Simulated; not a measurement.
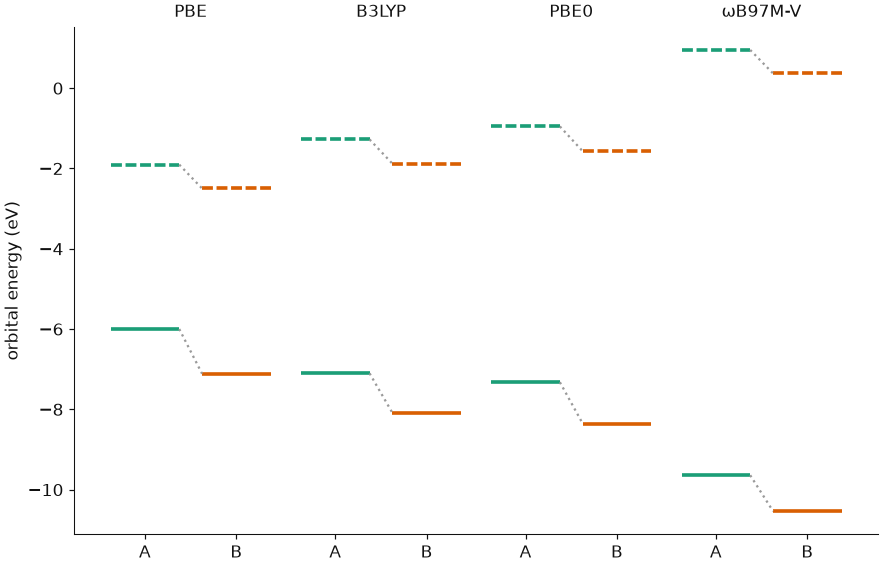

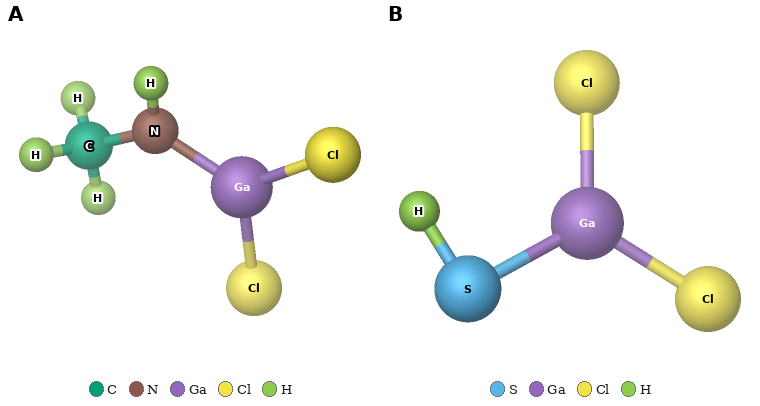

One change: A, CH₄Cl₂GaN (SMILES C[NH][Ga]([Cl])[Cl]), becomes B, GaHSCl₂ (SMILES [SH][Ga]([Cl])[Cl]). CH₄N (bound through N) on Ga is replaced by SH. HOMO (solid) and LUMO (dashed) computed in def2-TZVPP at PBE0-D4/def2-TZVP geometries, both minima by their frequencies, gas phase. Empty levels above zero depend strongly on the basis.

### What does the change do to HOMO and LUMO?

PBE: the HOMO falls by 1.11 eV, the LUMO falls by 0.59 eV, and the separation goes from 4.09 to 4.61 eV. B3LYP: the HOMO falls by 0.99 eV, the LUMO falls by 0.60 eV, and the separation goes from 5.83 to 6.21 eV. PBE0: the HOMO falls by 1.03 eV, the LUMO falls by 0.62 eV, and the separation goes from 6.37 to 6.78 eV. ωB97M-V: the HOMO falls by 0.89 eV, the LUMO falls by 0.58 eV, and the separation goes from 10.59 to 10.90 eV.

### Do the functionals agree on the effect?

They agree on the direction for both levels; the HOMO shift lies between −1.11 and −0.89 eV and the LUMO shift between −0.62 and −0.58 eV, while the separations themselves differ by up to 6.5 eV between functionals.

Caveats: one conformer of each flexible molecule.
